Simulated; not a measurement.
## Run report: Ba, single-point calculation

System: Ba (6 atoms in the cell).
Method: DFT PBE, scalar-relativistic, plane waves, PAW, no spin polarisation.

The structure was built on a prototype by a generator; it need not be a known phase. It belongs to a series of runs on one base structure; here: stacking ABCACB, relaxed, on a denser mesh. Figures and captions count atoms from 1; the log counts them from 0 in places.

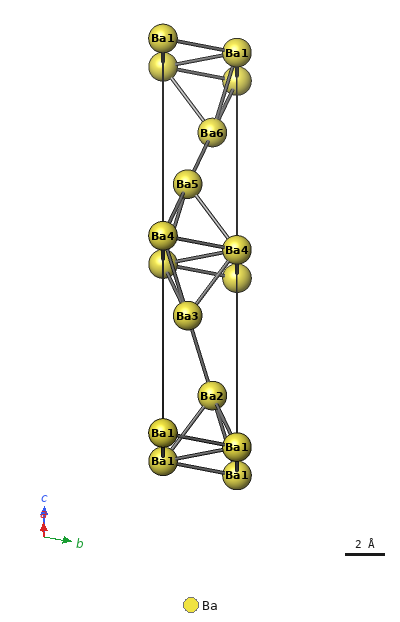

*The structure as given in the input (ball-and-stick view of the cell of the calculation, seen at an oblique angle; atoms are numbered from 1 in the order of the input).*

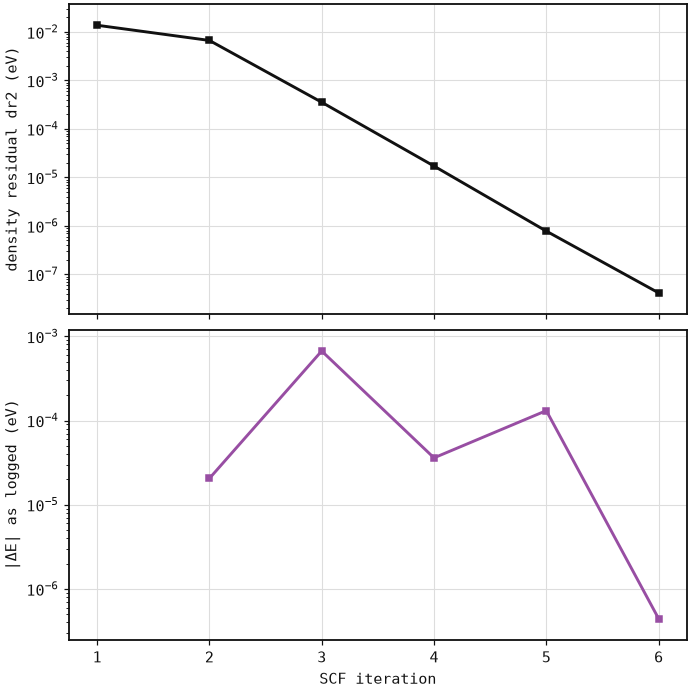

*Convergence of the self-consistent field: density residual dr2 and size of the energy change against the SCF iteration.*

The residual falls at every step.

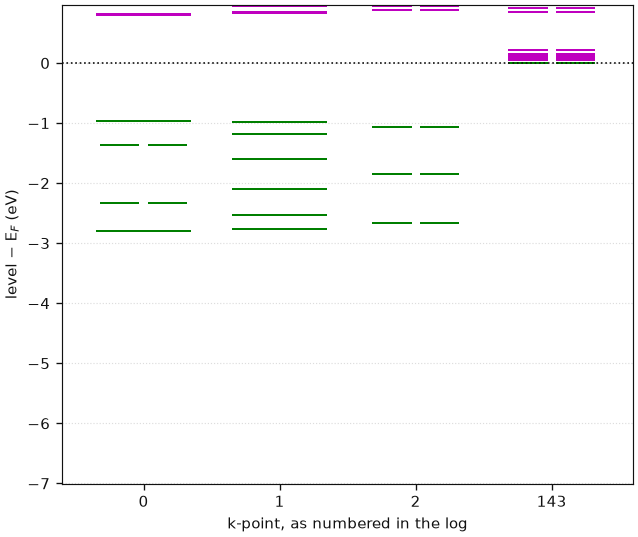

*Kohn–Sham levels near the Fermi level (dotted) at the few k-points that the log prints; levels within 0.02 eV of each other stand side by side.*

The system is metallic on the full mesh.

The input and output of the run follow.

**The input**
```yaml
crystal:
  lattice:
    - [4.4909309223, 0.0, 0.0]
    - [-2.2454654612, 3.8892602654, 0.0]
    - [0.0, 0.0, 22.0080865517]
  atoms:
    - { symbol: Ba, position: [0.0, 0.0, 0.0] }
    - { symbol: Ba, position: [0.3333333333, 0.6666666667, 0.1666102216] }
    - { symbol: Ba, position: [0.6666666667, 0.3333333333, 0.3333897784] }
    - { symbol: Ba, position: [0.0, 0.0, 0.5] }
    - { symbol: Ba, position: [0.6666666667, 0.3333333333, 0.6666102216] }
    - { symbol: Ba, position: [0.3333333333, 0.6666666667, 0.8333897784] }
basis:
  ecutwfc: 420
kpoints:
  mp_grid: { grid: [21, 21, 4] }
hamiltonian:
  xc: pbe
scf:
  occupations: { method: gaussian, width: 0.1 }
output:
  forces: true
  stress: true
  eigenvalues: true
```

Run as:
```bash
dft run input.yaml --threads 1 --pin off --max-ram 2560MiB --backend cpu --events-out ev --progress --plain --runs-dir out
```

**Output**
```
Engine: dft, x86_64-unknown-linux-gnu
Pseudopotentials: kind: paw
Pseudopotential: Ba, paw, valence charge 10, recommended cutoff 420 eV (normal), Ba.paw
Functional definition: PBE
  parameter kappa = 0.804
  parameter beta = 0.06672455060314922
  exchange = pbe_x(kappa = kappa, mu = beta*pi^2/3)
  correlation = pbe_c(beta = beta)
Crystal: 6 atoms, lattice volume = 384.402 Å³
Basis set: ecut = 420 eV, 7531 PW (Γ), exchange–correlation on 64×64×300 points (8 copies of the dense FFT grid, shifted against one another)
Bands: 36, of which v1, the nominal top of the filled ones, is band 30 counted from 1 (29 counted from 0)
Symmetry: 24 space group operations
Space group: P63/mmc (ITA 194), of the structure as read, at distance tolerance 7.3e-5 Å
k-points: 144 of 1764
Non-local potential: Ba, projectors of the file, l = 0: 3, l = 1: 2, l = 2: 2, l = 3: 2
PAW form: soft (Blöchl's): semilocal exchange-correlation on the pseudo side does not see the compensation charge
PAW one-centre angular grid: Ba, 194 points (default); XC on 64 Gauss nodes
Initial density: superposition of atomic densities (neutral atoms: chi_scale 0, normalization atom), corrected by the library's trained network
Initial wavefunctions: pseudopotential atomic-orbital guess
Functional: x = pbe(κ = 0.804, μ = 0.2195149727645171), c = pbe(β = 0.06672455060314922)
SCF iter   1: F=—  HF=-35697.160358 eV  |F-HF|=—  |Δ(HF+E_count)|=         —  Δρ=1.28e-3  dr2=1.37e-2  ethr=1.77e-3  ⟨swp⟩=13.1  Hψ=69505  notcnv=0
automatic band count: the SCF goes on with 42 bands, as 36 were too few: the levels above may hold too much charge
preconditioner: auto → Kerker (q_TF=auto, 2.002 Å⁻¹)  [metal: Δε(μ)=0.003 eV  Ē_g=1.680 eV  σ=0.100 eV  W_gap=0.01  n_scr=68 (ndim 8)  ℏωp=6.6 eV  f_vac=0.000  D(μ)=10.03/eV (n_scr^D=80)]
SCF iter   2: F=—  HF=-35697.160338 eV  |F-HF|=—  |Δ(HF+E_count)|=   2.05e-5  Δρ=8.69e-4  dr2=6.66e-3  ethr=2.28e-5  ⟨swp⟩=1.6  Hψ=8659  notcnv=0  defer=41
SCF iter   3: F=—  HF=-35697.159669 eV  |F-HF|=—  |Δ(HF+E_count)|=   6.69e-4  Δρ=1.66e-4  dr2=3.54e-4  ethr=1.11e-5  ⟨swp⟩=1.3  Hψ=5694  notcnv=0  defer=41
SCF iter   4: F=—  HF=-35697.159633 eV  |F-HF|=—  |Δ(HF+E_count)|=   3.60e-5  Δρ=3.27e-5  dr2=1.71e-5  ethr=5.90e-7  ⟨swp⟩=3.0  Hψ=9694  notcnv=0  defer=41
SCF iter   5: F=—  HF=-35697.159763 eV  |F-HF|=—  |Δ(HF+E_count)|=   1.31e-4  Δρ=1.35e-5  dr2=7.79e-7  ethr=2.85e-8  ⟨swp⟩=1.9  Hψ=6954  notcnv=0  defer=41
SCF iter   6: F=-35697.159764 eV  HF=-35697.159764 eV  |F-HF|=7.52e-9  |Δ(HF+E_count)|=   4.43e-7  Δρ=2.15e-6  dr2=4.15e-8  ethr=1.67e-10  ⟨swp⟩=12.2  Hψ=35544  notcnv=0
SCF 1 converged in 6 iterations: F = -35697.159764 eV  dr2 = 4.15e-8
  greatest PAW one-centre occupation: 0.959 electrons in one spin orbital (limit 2), on the Ba atom at site 3 (counted from 0), in its partial waves of l = 0
SCF converged after 6 iterations
Free energy (F): -35697.159764 eV
Harris-Foulkes:  -35697.159764 eV  (|F-HF|=7.52e-9)
Internal energy: -35697.109115 eV  (E = F + TS)
E sigma→0 (E₀):  -35697.134440 eV
Entropy (-TS):   -0.050648 eV (-8.441 meV/atom)
Fermi energy:    5.761638 eV
--- Per-component energies (eV) ---
  E_band       = -517.383988
  E_kinetic    = 997.756562
  E_local      = -2289.292224  (includes V_loc(G=0)·N_el)
  E_nonlocal   = 342.618857
  E_hartree    = 723.476058
  E_xc         = -998.559956
  E_vxc        = -800.796053  (∫ρ·V_xc dr)
  E_paw        = -31354.970253  (= ΣΔE_a)
  E_vpaw       = -214.618370  (= ΣTr[D̂ρ^β])
  E_aug_tail   = -0.000011  (compensation charges beyond the density's cutoff)
  E_ewald      = -3118.138147
  E_smearing   = -0.050648  (= −TS)
  E_closure    = 0.000000  (closes the sum)
  Σ components = -35697.159764   (vs F -35697.159764, Δ=0.00e0)
--- Forces (eV/Å), atoms counted from 1 ---
  atom   1  Ba     0.00000000    -0.00000000     0.00000000
  atom   2  Ba     0.00000000     0.00000000    -0.00423310
  atom   3  Ba     0.00000000    -0.00000000     0.00423310
  atom   4  Ba    -0.00000000    -0.00000000     0.00000000
  atom   5  Ba     0.00000000    -0.00000000    -0.00423310
  atom   6  Ba    -0.00000000     0.00000000     0.00423310
  max |Σ_I F_I| component: 2.60e-18 eV/Å
--- Stress (GPa, compression-positive) ---
       -0.000398       0.000000       0.000000
        0.000000      -0.000398       0.000000
        0.000000       0.000000      -0.009248
  P = ⅓ Tr σ = -0.0033 GPa (-0.033 kbar)
--- Band table (eV; the first three rows and the last of 144) ---
  k-point 0: bands = ["-23.1670", "-23.1599", "-23.1552", "-23.1414", "-23.1356", "-23.1288", "-8.5672", "-8.4648", "-8.4626", "-8.2481", "-8.2445", "-8.1903", "-8.1903", "-8.1789", "-8.1789", "-8.1729", "-8.1729", "-8.1503", "-8.1503", "-8.1428", "-8.1428", "-8.1317", "-8.1317", "-8.1316", "2.9739", "3.4296", "3.4357", "4.3939", "4.3990", "4.7965", "6.5627", "6.5849", "6.7435", "7.0028", "7.0222", "7.3858", "7.3858", "7.4554", "7.4554", "7.4910", "7.5112", "7.5112"]
  k-point 1: bands = ["-23.1664", "-23.1620", "-23.1526", "-23.1439", "-23.1337", "-23.1294", "-8.5603", "-8.5070", "-8.4126", "-8.3001", "-8.1993", "-8.1894", "-8.1894", "-8.1824", "-8.1824", "-8.1684", "-8.1684", "-8.1545", "-8.1545", "-8.1396", "-8.1395", "-8.1395", "-8.1326", "-8.1326", "3.0044", "3.2396", "3.6624", "4.1665", "4.5806", "4.7750", "6.5879", "6.6180", "6.7158", "6.8481", "7.1841", "7.3882", "7.3882", "7.4304", "7.4304", "7.4502", "7.5286", "7.5286"]
  k-point 2: bands = ["-23.1646", "-23.1646", "-23.1482", "-23.1482", "-23.1311", "-23.1311", "-8.5398", "-8.5398", "-8.3569", "-8.3569", "-8.1866", "-8.1866", "-8.1866", "-8.1866", "-8.1628", "-8.1628", "-8.1614", "-8.1614", "-8.1614", "-8.1614", "-8.1354", "-8.1354", "-8.1354", "-8.1354", "3.0944", "3.0944", "3.9137", "3.9137", "4.7060", "4.7060", "6.6506", "6.6506", "6.7108", "6.7108", "7.3391", "7.3391", "7.4015", "7.4015", "7.4015", "7.4015", "7.5647", "7.5647"]
  k-point 143: bands = ["-23.1228", "-23.1228", "-23.1228", "-23.1228", "-23.1148", "-23.1148", "-8.4624", "-8.4624", "-8.4606", "-8.4606", "-8.4533", "-8.4533", "-8.3955", "-8.3955", "-8.3873", "-8.3873", "-8.3631", "-8.3631", "-8.2648", "-8.2648", "-8.2412", "-8.2412", "-8.2264", "-8.2264", "5.7585", "5.7585", "5.8086", "5.8086", "5.8518", "5.8518", "5.8786", "5.8786", "5.9117", "5.9117", "5.9757", "5.9757", "6.6050", "6.6050", "6.6795", "6.6795", "6.7853", "6.7853"]
```

**Key numbers**

```csv
quantity,value
outcome,converged
space group (tolerance 0.01 Å),P6₃/mmc (194)
electrons treated,60
free energy,−35697.1598 eV
Fermi energy,5.762 eV
gap on the k-point mesh,none (metallic)
pressure,0.00 GPa
largest force (length of the vector),0.004 eV/Å
hardware,"1 thread of Intel Xeon (Sapphire Rapids), 64 GiB of memory available, shared host"
wall time,2.1 min
peak memory,1.7 GiB
```
